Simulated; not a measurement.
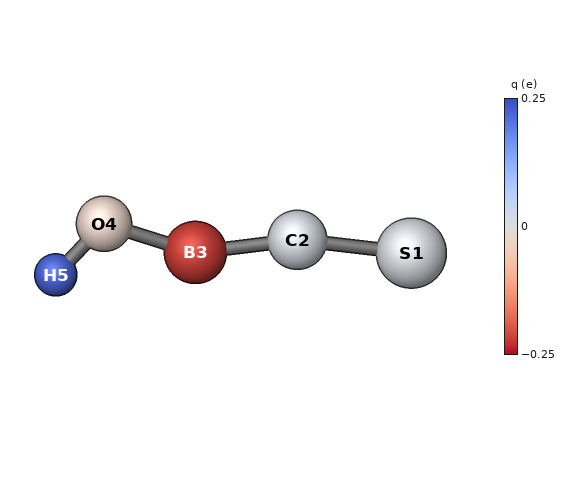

Atoms are coloured by their Mulliken charges. The computed structure is the end point of a PBE-D4/def2-SVP optimisation. No frequency run is at hand to confirm it as a minimum. Level of theory: RKS PBE-D4/def2-SVP.

Question: Which atom carries the highest charge (most positive or least negative)?

Answer: H5 (0.22 e).

Question: And the lowest?

Answer: B3 (−0.22 e).

List the Mulliken charges.

```json
{"atom": "S1", "value (e)": "0.01"}
{"atom": "C2", "value (e)": "0.01"}
{"atom": "B3", "value (e)": "−0.22"}
{"atom": "O4", "value (e)": "−0.02"}
{"atom": "H5", "value (e)": "0.22"}
```

Mulliken values depend strongly on the basis set and can even reverse the polarity of a bond.

Timing: the run behind this (5 atoms in its input) needed 22 s of wall time on 2 threads of Arm Neoverse V1. The host was shared, and the program was a development build.
